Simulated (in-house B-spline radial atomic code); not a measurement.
Method: scalar-relativistic (spin-free one-electron X2C) AM05, spin-polarised, spherical fractional occupations, Fermi nucleus, basis-set limit; computed with an in-house B-spline radial code. The occupation of the 5d shell is varied from Os ([Xe] 4f14 5d6 6s2 (high spin)) to Os with charge -0.6 ([Xe] 4f14 5d6.6 6s2 (5d: 5 up, 1.6 down)), with spherical fractional occupations. Wanted, and plotted below: the total energy less the straight line between the end points, and the eigenvalue of 5d↓.

The curve is convex (below the straight line), with the largest deviation among the points computed, −0.35 eV, at 0.3. The eigenvalue, which is the slope of the energy (Janak's theorem), moves from −4.80 eV at 0 to −0.160 eV at 0.6. Convexity is the mark of the delocalisation error, which puts fractional charges too low; for p, d and f shells the spherical spreading of the fraction adds to it. One end point is itself fractional, so the deviation from the line between whole numbers would be larger.

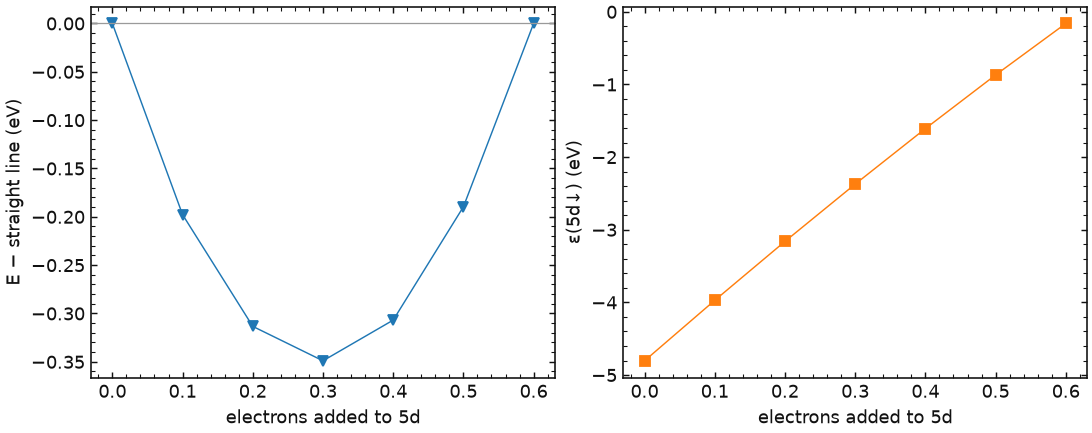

Run times: 7 timed runs behind this needed 0.21 to 0.24 s of wall time each (median 0.21 s), on one thread (processor not recorded).
